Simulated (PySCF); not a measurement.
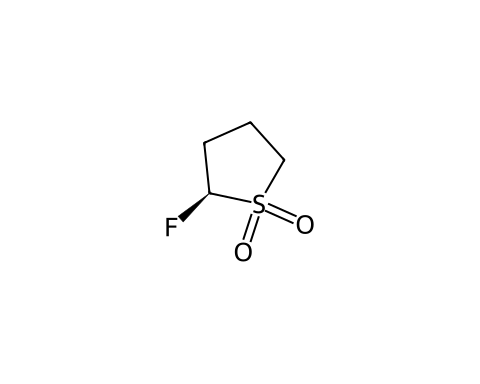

Skeletal drawing of a molecule.

Question: Write the SMILES.

Answer: O=S1(=O)CCC[C@@H]1F

Question: Give the formula, hydrogens included.

Answer: C4H7FO2S.

Question: An optimisation with GFN2-xTB gave a structure of which point group?

Answer: C1.

The parts below concern this one geometry. Atoms keep their numbers from picture to picture. Computed geometry: GFN2-xTB optimisation. No frequency run is at hand to confirm it as a minimum.

### Geometry

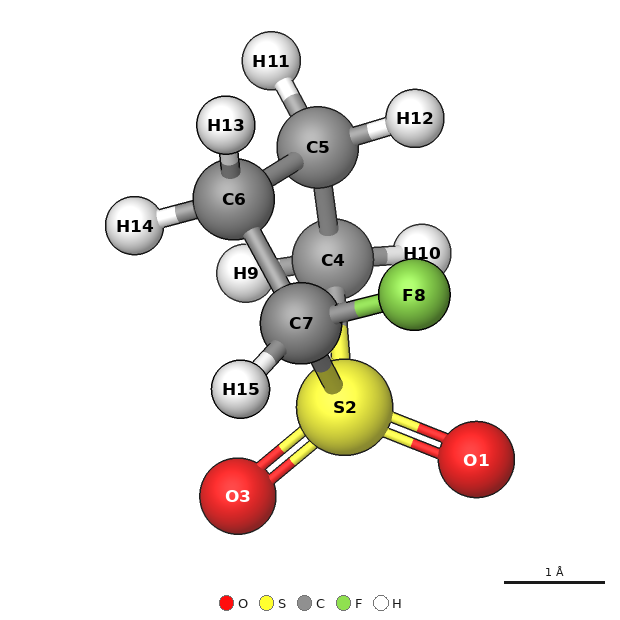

Numbered structure. No frequency run is at hand to confirm it as a minimum.

Question: Describe the coordination of atom 2.

Answer: S2 has 4 neighbours (O1 at 1.43, O3 at 1.44, C4 at 1.83, C7 at 1.86 Å); the arrangement is tetrahedral.

Question: Describe the coordination of atom 7.

Answer: C7 has 4 neighbours (S2 at 1.86, C6 at 1.51, F8 at 1.36, H15 at 1.09 Å); the arrangement is tetrahedral.

Question: Describe the coordination of atom 4.

Answer: C4 has 4 neighbours (S2 at 1.83, C5 at 1.51, H9 at 1.09, H10 at 1.08 Å); the arrangement is tetrahedral.

Question: Describe the coordination of atom 6.

Answer: C6 has 4 neighbours (C5 at 1.53, C7 at 1.51, H13 at 1.09, H14 at 1.09 Å); the arrangement is tetrahedral.

Question: What is the dihedral angle C7–S2–C4–C5?

Answer: 9° in size, that is syn (eclipsed).

### Spin–spin coupling

No frequency run is at hand to confirm it as a minimum. Properties computed with B3LYP/pcJ-1 indirect spin-spin coupling, non-relativistic, gas phase (PySCF 2.14.0). Isotopes: 13C, 19F, 1H, 17O, 33S.

Give the spin–spin coupling constants of these pairs, with the number of bonds between them: C7/F8, S2/F8, O1/F8, F8/H14.

```json
{"pair": "C7, F8", "bonds apart": "1", "J (Hz)": "−290.0"}
{"pair": "S2, F8", "bonds apart": "2", "J (Hz)": "12.1"}
{"pair": "O1, F8", "bonds apart": "3", "J (Hz)": "−0.7"}
{"pair": "F8, H14", "bonds apart": "3", "J (Hz)": "37.6"}
```

Density functionals are unreliable for couplings to fluorine, so those rows may be far off.

### Dipole moment

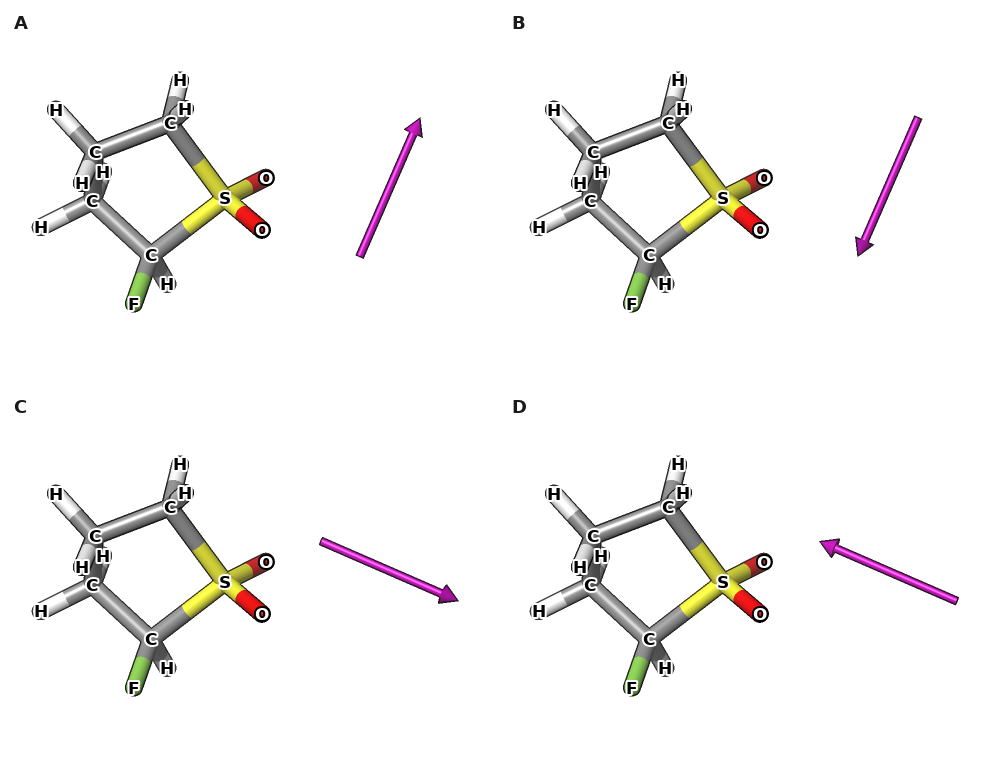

The same molecule four times, each with an arrow. No frequency run is at hand to confirm it as a minimum. Properties computed with B3LYP/pcJ-1, gas phase (PySCF 2.14.0).

Question: Which arrow points along the dipole moment, from the negative to the positive end?

Answer: D. The dipole moment is 5.21 D.

### Quadrupole coupling

No frequency run is at hand to confirm it as a minimum. Electric field gradients from the ground-state density, B3LYP/pcJ-1 (PySCF 2.14.0), non-relativistic apart from any core potentials.

Give the largest field-gradient component, the quadrupole coupling constant and the asymmetry for 17O at O1 (Q = −25.6 mb), 33S at S2 (Q = −67.81 mb), 17O at O3 (Q = −25.6 mb), 2H at H9 (Q = 2.86 mb), 2H at H10 (Q = 2.86 mb).

```tsv
atom	V_zz (a.u.)	e²qQ/h (MHz)	η
O1	1.285	−7.73	0.12
S2	0.130	−2.08	0.30
O3	1.316	−7.92	0.14
H9	0.296	0.199	0.01
H10	0.301	0.202	0.02
```

Run time: the B3LYP/pcJ-1 indirect spin-spin coupling run behind this (15 atoms in its input) took 1.8 min of wall time on one thread (processor not recorded).
